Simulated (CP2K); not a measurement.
# Near-edge X-ray absorption of phosphoric acid by TDDFT, part 2 of 2

Wanted: line positions and strengths at the P L₂,₃ and O K edges of phosphoric acid.

CP2K 2026.2; core excitations of phosphoric acid by linear-response TDDFT with core-valence separation.

So far. Step 2 (Geometry): The optimisation converged. Bond lengths (Å): O1–P2 1.596, P2–O3 1.598, P2–O4 1.598, P2–O5 1.471, O–H 0.974. Step 4 (GW2X correction, P L₂,₃ edge): The lowest line over the strength cut lies at 139.65 eV, against 135.83 eV (PBEh(45%), aug-cc-pVDZ).

## Step 5: O K edge, PBEh(45%), aug-cc-pVDZ

Level of this step: core excitations by linear-response TDDFT with core-valence separation, all-electron GAPW, PBEh(45%) (CP2K).

One atom of each bonding pattern is excited: O1 (bonded to P and H), counted 3 times and O5 (bonded to P).

File run.inp:

```
&GLOBAL
  PROJECT mol
  RUN_TYPE ENERGY
  PRINT_LEVEL LOW
  PREFERRED_DIAG_LIBRARY SCALAPACK
&END GLOBAL
&FORCE_EVAL
  &DFT
    BASIS_SET_FILE_NAME EMSL_BASIS_SETS
    POTENTIAL_FILE_NAME POTENTIAL
    AUTO_BASIS RI_XAS MEDIUM
    CHARGE 0
    &MGRID
      CUTOFF 300
      REL_CUTOFF 50
      NGRIDS 5
    &END MGRID
    &QS
      METHOD GAPW
    &END QS
    &POISSON
      PERIODIC NONE
      PSOLVER WAVELET
    &END POISSON
    &SCF
      SCF_GUESS ATOMIC
      EPS_SCF 1.0E-07
      MAX_SCF 60
    &END SCF
    &XC
      &XC_FUNCTIONAL
        &HYB_GGA_XC_PBEH
          _BETA 0.45
        &END HYB_GGA_XC_PBEH
      &END XC_FUNCTIONAL
      &HF
        FRACTION 0.45
        &MEMORY
          MAX_MEMORY 3600
        &END MEMORY
      &END HF
    &END XC
    &XAS_TDP
      &DONOR_STATES
        DEFINE_EXCITED BY_INDEX
        ATOM_LIST 1 5
        STATE_TYPES 1s 1s
        N_SEARCH 9
        LOCALIZE
      &END DONOR_STATES
      TAMM_DANCOFF T
      N_EXCITED 30
      GRID O 150 200
      &KERNEL
        RI_REGION 3
        &XC_FUNCTIONAL
          &HYB_GGA_XC_PBEH
            _BETA 0.45
          &END HYB_GGA_XC_PBEH
        &END XC_FUNCTIONAL
        &EXACT_EXCHANGE
          FRACTION 0.45
        &END EXACT_EXCHANGE
      &END KERNEL
    &END XAS_TDP
    &LOCALIZE
    &END LOCALIZE
  &END DFT
  &SUBSYS
    &CELL
      ABC 11 11 11
      PERIODIC NONE
    &END CELL
    &TOPOLOGY
      &CENTER_COORDINATES
      &END CENTER_COORDINATES
    &END TOPOLOGY
    &COORD
      O    -0.940376   -0.906974   -0.815384
      P    -0.083360    0.085294    0.095044
      O     0.986563   -0.905907    0.748356
      O     0.804713    0.840148   -0.997719
      O    -0.847401    0.931906    1.023624
      H    -1.798012   -0.508606   -1.049574
      H     0.695890   -1.197940    1.630994
      H     1.181982    1.662078   -0.635341
    &END COORD
    &KIND O
      BASIS_SET aug-cc-pVDZ
      POTENTIAL ALL
    &END KIND
    &KIND P
      BASIS_SET aug-cc-pVDZ
      POTENTIAL ALL
    &END KIND
    &KIND H
      BASIS_SET aug-cc-pVDZ
      POTENTIAL ALL
    &END KIND
  &END SUBSYS
&END FORCE_EVAL
```

Launch:

```bash
$ OMP_NUM_THREADS=2 cp2k.psmp -i run.inp -o run.out
```

Numbers of over 12 decimals in the logs are rounded to 6 here.

The program printed:

```text
 [... SCF ...]
 Total energy:                                              -643.784819
 [...]
  # Start of calculations for donor state of type 1s for atom   1 of kind O
    The following localized MO(s) have been associated with the donor state(s)
    based on the overlap with the components of a minimal STO basis:
                                             Spin   MO index     overlap(sum)
                                                1          4          0.99752
[...]
Mulliken population analysis retricted to the associated MO(s) yields:
                                                  Spin  MO index     charge
                                                     1         5      0.997
    Calculations done:
    First singlet XAS excitation energy (eV):                529.628931
  !===========================================================================!
  !     End of TDDFPT driven X-rays absorption spectroscopy calculations      !
  !===========================================================================!
 ENERGY| Total FORCE_EVAL ( QS ) energy [hartree]           -643.784819
```

The job ended after 32 s (2 threads of Arm Neoverse V2, shared host; peak memory 1.4 GiB; 55 s of CPU time).

146 basis functions. The leading line of an atom is its first one with 35 % of the strongest within 2.5 eV of its lowest line over the strength cut. The first lines with a strength over 0.0015, states within 0.01 eV together:

| atom | energy (eV) | states | strength, one atom |
| --- | --- | --- | --- |
| O1 (bonded to P and H), 3 alike | 530.86 | 1 | 0.0160 |
|  | 532.50 | 1 | 0.0196 |
|  | 533.16 | 1 | 0.0095 |
|  | 533.73 | 1 | 0.0191 |
|  | 534.05 | 1 | 0.0070 |
|  | 534.20 | 1 | 0.0068 |
|  | 534.66 | 1 | 0.0020 |
| O5 (bonded to P) | 529.63 | 1 | 0.0064 |
|  | 530.63 | 2 | 0.0281 |
|  | 531.49 | 1 | 0.0226 |
|  | 531.90 | 1 | 0.0019 |
|  | 532.05 | 2 | 0.0242 |
|  | 532.81 | 1 | 0.0020 |
|  | 532.83 | 1 | 0.0020 |

On this uncorrected scale the thresholds (GW2X ionisation energy less its shift, from the run below) lie at O1 534.4 and O5 532.3 eV; lines above them are discretised continuum.

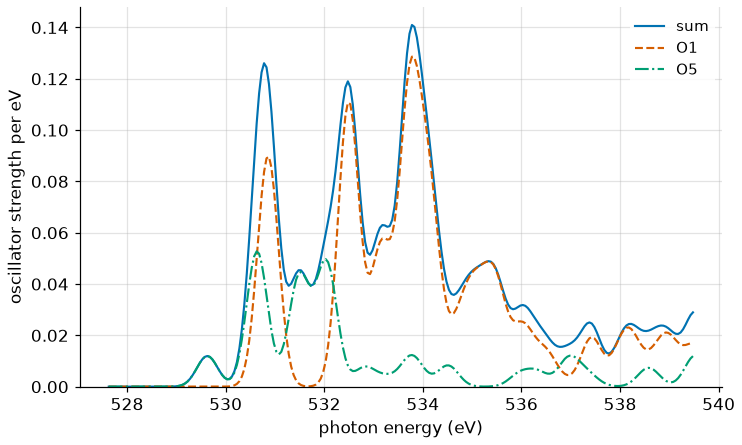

The O K spectrum of all atoms, Gaussian full width 0.5 eV.

## Step 6: GW2X correction, O K edge

Changed: GW2X switched on. The orbitals of the earlier run with this functional and basis are copied in, so most of the SCF is skipped.

Edit run.inp of step 5 so:

```diff
@@ -25,3 +25,3 @@
     &SCF
-      SCF_GUESS ATOMIC
+      SCF_GUESS RESTART
       EPS_SCF 1.0E-07
@@ -64,2 +64,4 @@
       &END KERNEL
+      &GW2X
+      &END GW2X
     &END XAS_TDP
```

The program printed:

```text
 [... SCF ...]
 Total energy:                                              -643.784819
 [...]
  # Start of calculations for donor state of type 1s for atom   1 of kind O
    The following localized MO(s) have been associated with the donor state(s)
    based on the overlap with the components of a minimal STO basis:
                                             Spin   MO index     overlap(sum)
                                                1          4          0.99752
[...]
4                        0.000091
      Final GW2X shift for this donor MO (eV):   4.589191
    Calculations done:
    First singlet XAS excitation energy (eV):                534.218124
    Ionization potentials for XPS (GW2X):                    536.839925
  !===========================================================================!
  !     End of TDDFPT driven X-rays absorption spectroscopy calculations      !
  !===========================================================================!
 ENERGY| Total FORCE_EVAL ( QS ) energy [hartree]           -642.074950
```

Wall time 16 s (2 threads); peak memory 1.4 GiB.

The closing ENERGY line (-642.075 Ha) differs from the SCF total energy (-643.785 Ha); it is printed after the GW2X step and isn't used here.

Against PBEh(45%) in aug-cc-pVDZ, the leading lines move by +5.47 eV (O1, to 536.33) and +4.60 eV (O5, to 535.23).

| atom | GW2X shift (eV) | core ionisation energy (eV) | leading line (eV) | term value (eV) |
| --- | --- | --- | --- | --- |
| O1 | 5.47 | 539.90 | 536.33 | 3.57 |
| O5 | 4.59 | 536.84 | 535.23 | 1.61 |

## Step 7: Another functional, P L₂,₃ edge

Changed: functional from PBEh(45%) to PBEh(60%).

File run.inp:

```
&GLOBAL
  PROJECT mol
  RUN_TYPE ENERGY
  PRINT_LEVEL LOW
  PREFERRED_DIAG_LIBRARY SCALAPACK
&END GLOBAL
&FORCE_EVAL
  &DFT
    BASIS_SET_FILE_NAME EMSL_BASIS_SETS
    POTENTIAL_FILE_NAME POTENTIAL
    AUTO_BASIS RI_XAS MEDIUM
    CHARGE 0
    &MGRID
      CUTOFF 300
      REL_CUTOFF 50
      NGRIDS 5
    &END MGRID
    &QS
      METHOD GAPW
    &END QS
    &POISSON
      PERIODIC NONE
      PSOLVER WAVELET
    &END POISSON
    &SCF
      SCF_GUESS ATOMIC
      EPS_SCF 1.0E-07
      MAX_SCF 60
    &END SCF
    &RELATIVISTIC
      METHOD ZORA
      ZORA_TYPE MP
      TRANSFORMATION ATOM
    &END RELATIVISTIC
    &XC
      &XC_FUNCTIONAL
        &HYB_GGA_XC_PBEH
          _BETA 0.60
        &END HYB_GGA_XC_PBEH
      &END XC_FUNCTIONAL
      &HF
        FRACTION 0.6
        &MEMORY
          MAX_MEMORY 3600
        &END MEMORY
      &END HF
    &END XC
    &XAS_TDP
      &DONOR_STATES
        DEFINE_EXCITED BY_INDEX
        ATOM_LIST 2
        STATE_TYPES 2p
        N_SEARCH 9
        LOCALIZE
      &END DONOR_STATES
      TAMM_DANCOFF T
      N_EXCITED 16
      EXCITATIONS RCS_SINGLET
      EXCITATIONS RCS_TRIPLET
      SOC
      GRID P 150 200
      &KERNEL
        RI_REGION 3
        &XC_FUNCTIONAL
          &HYB_GGA_XC_PBEH
            _BETA 0.60
          &END HYB_GGA_XC_PBEH
        &END XC_FUNCTIONAL
        &EXACT_EXCHANGE
          FRACTION 0.6
        &END EXACT_EXCHANGE
      &END KERNEL
    &END XAS_TDP
    &LOCALIZE
    &END LOCALIZE
  &END DFT
  &SUBSYS
    &CELL
      ABC 11 11 11
      PERIODIC NONE
    &END CELL
    &TOPOLOGY
      &CENTER_COORDINATES
      &END CENTER_COORDINATES
    &END TOPOLOGY
    &COORD
      O    -0.940376   -0.906974   -0.815384
      P    -0.083360    0.085294    0.095044
      O     0.986563   -0.905907    0.748356
      O     0.804713    0.840148   -0.997719
      O    -0.847401    0.931906    1.023624
      H    -1.798012   -0.508606   -1.049574
      H     0.695890   -1.197940    1.630994
      H     1.181982    1.662078   -0.635341
    &END COORD
    &KIND O
      BASIS_SET aug-cc-pVDZ
      POTENTIAL ALL
    &END KIND
    &KIND P
      BASIS_SET aug-cc-pVDZ
      POTENTIAL ALL
    &END KIND
    &KIND H
      BASIS_SET aug-cc-pVDZ
      POTENTIAL ALL
    &END KIND
  &END SUBSYS
&END FORCE_EVAL
```

The program printed:

```text
 [... SCF ...]
 Total energy:                                              -645.247591
 [...]
  # Start of calculations for donor state of type 2p for atom   2 of kind P
    The following localized MO(s) have been associated with the donor state(s)
    based on the overlap with the components of a minimal STO basis:
                                             Spin   MO index     overlap(sum)
                                                1          7          1.72269
[...]
1         9      1.001
    Calculations done:
    First singlet XAS excitation energy (eV):                139.208238
    First triplet XAS excitation energy (eV):                138.878777
    First SOC XAS excitation energy (eV):                    138.615601
  !===========================================================================!
  !     End of TDDFPT driven X-rays absorption spectroscopy calculations      !
  !===========================================================================!
 ENERGY| Total FORCE_EVAL ( QS ) energy [hartree]           -645.247591
```

The job ended after 31 s (2 threads; peak memory 1.3 GiB; 54 s of CPU time).

The lowest line over the strength cut lies at 138.80 eV, against 135.83 eV (PBEh(45%), aug-cc-pVDZ).

## Step 8: Another functional, O K edge

Changed: functional from PBEh(45%) to PBE.

Edit run.inp of step 5 so:

```diff
@@ -31,12 +31,5 @@
       &XC_FUNCTIONAL
-        &HYB_GGA_XC_PBEH
-          _BETA 0.45
-        &END HYB_GGA_XC_PBEH
+        &PBE
+        &END PBE
       &END XC_FUNCTIONAL
-      &HF
-        FRACTION 0.45
-        &MEMORY
-          MAX_MEMORY 3600
-        &END MEMORY
-      &END HF
     &END XC
@@ -56,9 +49,5 @@
         &XC_FUNCTIONAL
-          &HYB_GGA_XC_PBEH
-            _BETA 0.45
-          &END HYB_GGA_XC_PBEH
+          &PBE
+          &END PBE
         &END XC_FUNCTIONAL
-        &EXACT_EXCHANGE
-          FRACTION 0.45
-        &END EXACT_EXCHANGE
       &END KERNEL
```

The program printed:

```text
 [... SCF ...]
 Total energy:                                              -643.731117
 [...]
  # Start of calculations for donor state of type 1s for atom   1 of kind O
    The following localized MO(s) have been associated with the donor state(s)
    based on the overlap with the components of a minimal STO basis:
                                             Spin   MO index     overlap(sum)
                                                1          4          0.99663
[...]
Mulliken population analysis retricted to the associated MO(s) yields:
                                                  Spin  MO index     charge
                                                     1         5      0.996
    Calculations done:
    First singlet XAS excitation energy (eV):                508.759811
  !===========================================================================!
  !     End of TDDFPT driven X-rays absorption spectroscopy calculations      !
  !===========================================================================!
 ENERGY| Total FORCE_EVAL ( QS ) energy [hartree]           -643.731117
```

Elapsed: 21 s, on 2 threads; peak memory 0.99 GiB.

Against PBEh(45%) in aug-cc-pVDZ, the leading line moves by -18.97 eV, to 511.89 eV; the strength of O1's goes from 0.0160 to 0.0049, so the two may not be the same state. For O5 the rule picks another line of the list in the two runs, so no shift is given.

## Step 9: Another basis, P L₂,₃ edge

Changed: basis from aug-cc-pVDZ to 6-31G*.

File run.inp:

```
&GLOBAL
  PROJECT mol
  RUN_TYPE ENERGY
  PRINT_LEVEL LOW
  PREFERRED_DIAG_LIBRARY SCALAPACK
&END GLOBAL
&FORCE_EVAL
  &DFT
    BASIS_SET_FILE_NAME EMSL_BASIS_SETS
    POTENTIAL_FILE_NAME POTENTIAL
    AUTO_BASIS RI_XAS MEDIUM
    CHARGE 0
    &MGRID
      CUTOFF 300
      REL_CUTOFF 50
      NGRIDS 5
    &END MGRID
    &QS
      METHOD GAPW
    &END QS
    &POISSON
      PERIODIC NONE
      PSOLVER WAVELET
    &END POISSON
    &SCF
      SCF_GUESS ATOMIC
      EPS_SCF 1.0E-07
      MAX_SCF 60
    &END SCF
    &RELATIVISTIC
      METHOD ZORA
      ZORA_TYPE MP
      TRANSFORMATION ATOM
    &END RELATIVISTIC
    &XC
      &XC_FUNCTIONAL
        &HYB_GGA_XC_PBEH
          _BETA 0.45
        &END HYB_GGA_XC_PBEH
      &END XC_FUNCTIONAL
      &HF
        FRACTION 0.45
        &MEMORY
          MAX_MEMORY 3600
        &END MEMORY
      &END HF
    &END XC
    &XAS_TDP
      &DONOR_STATES
        DEFINE_EXCITED BY_INDEX
        ATOM_LIST 2
        STATE_TYPES 2p
        N_SEARCH 9
        LOCALIZE
      &END DONOR_STATES
      TAMM_DANCOFF T
      N_EXCITED 16
      EXCITATIONS RCS_SINGLET
      EXCITATIONS RCS_TRIPLET
      SOC
      GRID P 150 200
      &KERNEL
        RI_REGION 3
        &XC_FUNCTIONAL
          &HYB_GGA_XC_PBEH
            _BETA 0.45
          &END HYB_GGA_XC_PBEH
        &END XC_FUNCTIONAL
        &EXACT_EXCHANGE
          FRACTION 0.45
        &END EXACT_EXCHANGE
      &END KERNEL
    &END XAS_TDP
    &LOCALIZE
    &END LOCALIZE
  &END DFT
  &SUBSYS
    &CELL
      ABC 11 11 11
      PERIODIC NONE
    &END CELL
    &TOPOLOGY
      &CENTER_COORDINATES
      &END CENTER_COORDINATES
    &END TOPOLOGY
    &COORD
      O    -0.940376   -0.906974   -0.815384
      P    -0.083360    0.085294    0.095044
      O     0.986563   -0.905907    0.748356
      O     0.804713    0.840148   -0.997719
      O    -0.847401    0.931906    1.023624
      H    -1.798012   -0.508606   -1.049574
      H     0.695890   -1.197940    1.630994
      H     1.181982    1.662078   -0.635341
    &END COORD
    &KIND O
      BASIS_SET 6-31G*
      POTENTIAL ALL
    &END KIND
    &KIND P
      BASIS_SET 6-31G*
      POTENTIAL ALL
    &END KIND
    &KIND H
      BASIS_SET 6-31G*
      POTENTIAL ALL
    &END KIND
  &END SUBSYS
&END FORCE_EVAL
```

The program printed:

```text
 [... SCF ...]
 Total energy:                                              -645.155974
 [...]
  # Start of calculations for donor state of type 2p for atom   2 of kind P
    The following localized MO(s) have been associated with the donor state(s)
    based on the overlap with the components of a minimal STO basis:
                                             Spin   MO index     overlap(sum)
                                                1          7          1.72077
[...]
1         9      1.000
    Calculations done:
    First singlet XAS excitation energy (eV):                136.227219
    First triplet XAS excitation energy (eV):                135.906699
    First SOC XAS excitation energy (eV):                    135.645356
  !===========================================================================!
  !     End of TDDFPT driven X-rays absorption spectroscopy calculations      !
  !===========================================================================!
 ENERGY| Total FORCE_EVAL ( QS ) energy [hartree]           -645.155974
```

Run time: 16 s. Hardware: 2 threads; peak memory 1 GiB.

The lowest line over the strength cut lies at 135.83 eV, against 135.83 eV (PBEh(45%), aug-cc-pVDZ).

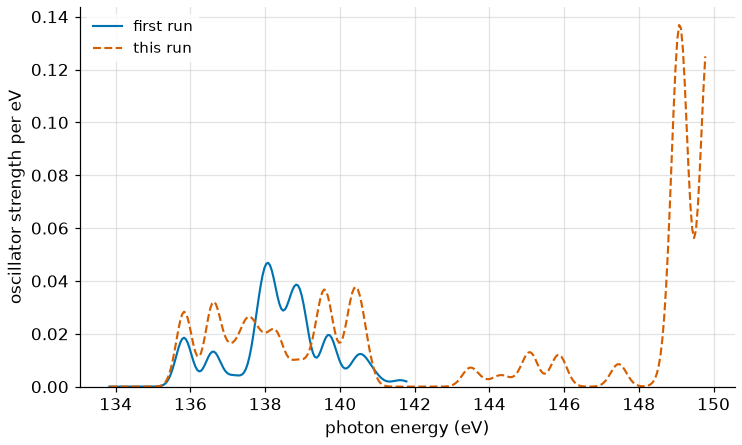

This run beside the first.

## Step 10: Another basis, O K edge

Changed: basis from aug-cc-pVDZ to pc-1.

Edit run.inp of step 5 so:

```diff
@@ -88,3 +88,3 @@
     &KIND O
-      BASIS_SET aug-cc-pVDZ
+      BASIS_SET pc-1
       POTENTIAL ALL
@@ -92,3 +92,3 @@
     &KIND P
-      BASIS_SET aug-cc-pVDZ
+      BASIS_SET pc-1
       POTENTIAL ALL
@@ -96,3 +96,3 @@
     &KIND H
-      BASIS_SET aug-cc-pVDZ
+      BASIS_SET pc-1
       POTENTIAL ALL
```

The program printed:

```text
 [... SCF ...]
 Total energy:                                              -643.672361
 [...]
  # Start of calculations for donor state of type 1s for atom   1 of kind O
    The following localized MO(s) have been associated with the donor state(s)
    based on the overlap with the components of a minimal STO basis:
                                             Spin   MO index     overlap(sum)
                                                1          4          0.99905
[...]
Mulliken population analysis retricted to the associated MO(s) yields:
                                                  Spin  MO index     charge
                                                     1         5      0.999
    Calculations done:
    First singlet XAS excitation energy (eV):                529.494470
  !===========================================================================!
  !     End of TDDFPT driven X-rays absorption spectroscopy calculations      !
  !===========================================================================!
 ENERGY| Total FORCE_EVAL ( QS ) energy [hartree]           -643.672361
```

The job ended after 17 s (2 threads; peak memory 1.1 GiB).

Against PBEh(45%) in aug-cc-pVDZ, the leading lines move by -0.42 eV (O1, to 530.44) and +0.13 eV (O5, to 530.76); the strength of O1's goes from 0.0160 to 0.0200. The next line of O1 over the strength cut lies 1.88 eV higher, against 1.64.

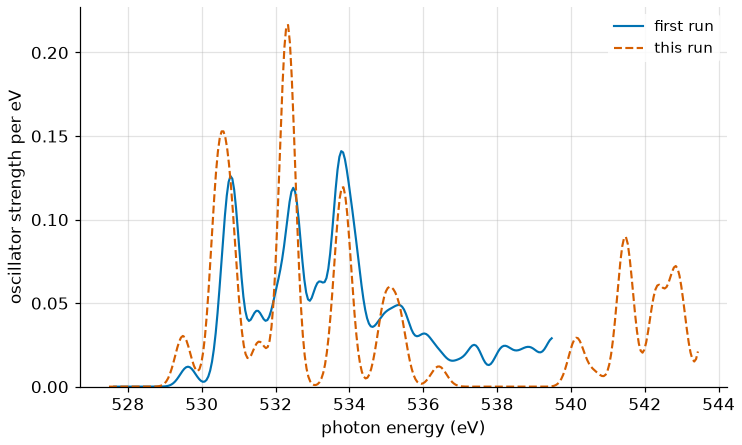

This run beside the first.

## Step 11: The P L₂,₃ edge level by level

| level | exact exchange (%) | P2 (eV) |
| --- | --- | --- |
| PBEh(45%) | 45 | 135.8 |
| PBEh(60%) | 60 | 138.8 |
| PBEh(45%) + GW2X | 45 | 139.7 |

First maxima of the broadened partial spectra.

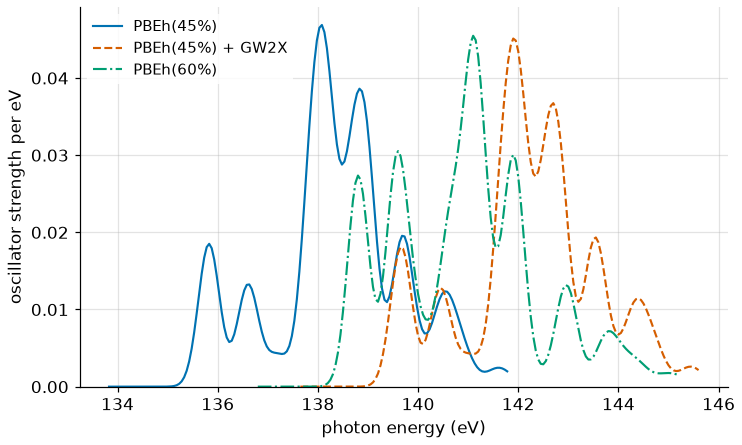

The spectrum at each level.

## Step 12: The O K edge level by level

| level | exact exchange (%) | O1 (eV) | O5 (eV) |
| --- | --- | --- | --- |
| PBE | 0 | 511.89 | 509.73 |
| PBEh(45%) | 45 | 530.86 | 530.63* |
| PBEh(45%) + GW2X | 45 | 536.33 | 535.23* |

Leading lines; a star marks one with a weaker line over the strength cut below it.

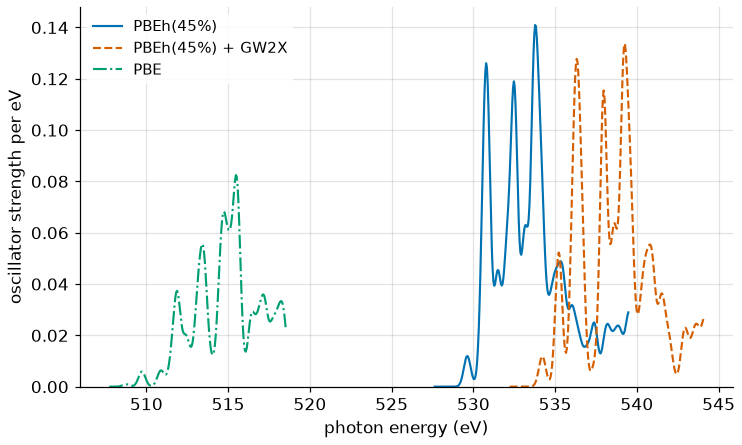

The spectrum at each level.

## Step 13: What came out

```json
{
 "O 1s ionisation energy, PBEh(45%) + GW2X": "O1 539.90 and O5 536.84 eV",
 "P L₂,₃ edge, leading lines, PBEh(45%) + GW2X": "P2 139.65 eV",
 "O K edge, leading lines, PBEh(45%) + GW2X": "O1 536.33 eV and O5 535.23 eV"
}
```

At the O K edge the leading line of O1 moves from 511.9 eV (PBE) to 530.9 eV (PBEh(45%)); with GW2X it lies at 536.3 eV (PBEh(45%)). At PBEh(45%) + GW2X the leading lines run from O5 (bonded to P) to O1 (bonded to P and H) over 1.10 eV. Lines are vertical, at one geometry, with no vibrational structure. GW2X ionisation energies and lines can be off by 1 to 2 eV either way, and a good line position may hide errors that cancel. Rydberg lines, and the discretised continuum above threshold, depend on the basis and the box.

[Banner, clock and machine lines of the logs are left out without a mark of their own.]

[Logs are printed without paths, hosts, clocks, repeated set-up lines and the standing remarks that a program may print on its own settings, such as how far it seeks lower states.]

[Hosts, paths, dates, database ids (printed as entryN), source tags and the programs' standing remarks are cut or masked in the printed files.]
